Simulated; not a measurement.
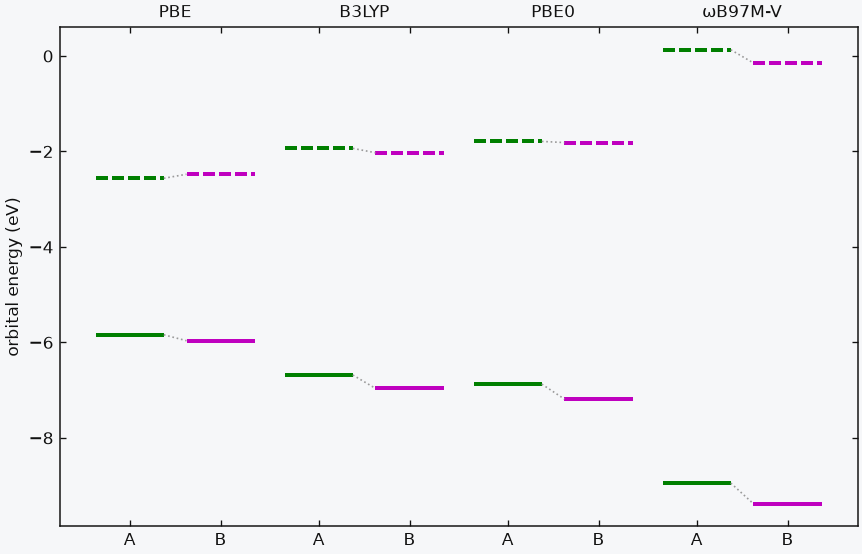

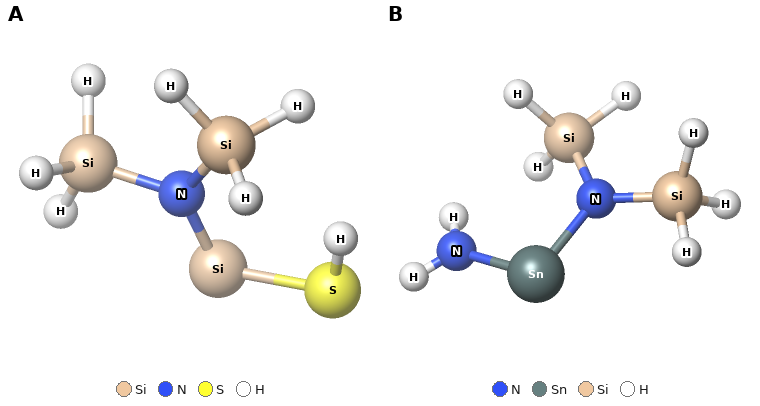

One change: A, Si₃NH₇S (SMILES [SiH3]N([SiH3])[Si]S), becomes B, SnSi₂N₂H₈ (SMILES [NH2][Sn][N]([SiH3])[SiH3]). SiHS (bound through Si) on N is replaced by SnNH₂ (bound through Sn). HOMO (solid) and LUMO (dashed) computed in def2-TZVPP at PBE0-D4/def2-TZVP geometries, both minima by their frequencies, gas phase. Empty levels above zero depend strongly on the basis.

**What does the change do to HOMO and LUMO?**

PBE: the HOMO falls by 0.12 eV, the LUMO rises by 0.08 eV, and the separation goes from 3.28 to 3.49 eV. B3LYP: the HOMO falls by 0.28 eV, the LUMO falls by 0.09 eV, and the separation goes from 4.75 to 4.94 eV. PBE0: the HOMO falls by 0.31 eV, the LUMO falls by 0.02 eV, and the separation goes from 5.08 to 5.37 eV. ωB97M-V: the HOMO falls by 0.43 eV, the LUMO falls by 0.28 eV, and the separation goes from 9.08 to 9.23 eV.

**Do the functionals agree on the effect?**

Not on every direction; the HOMO shift lies between −0.43 and −0.12 eV and the LUMO shift between −0.28 and 0.08 eV, while the separations themselves differ by up to 5.8 eV between functionals.

Caveats: core potentials past krypton; spin-orbit coupling is left out, and with Sn it can shift these values; one conformer of each flexible molecule.
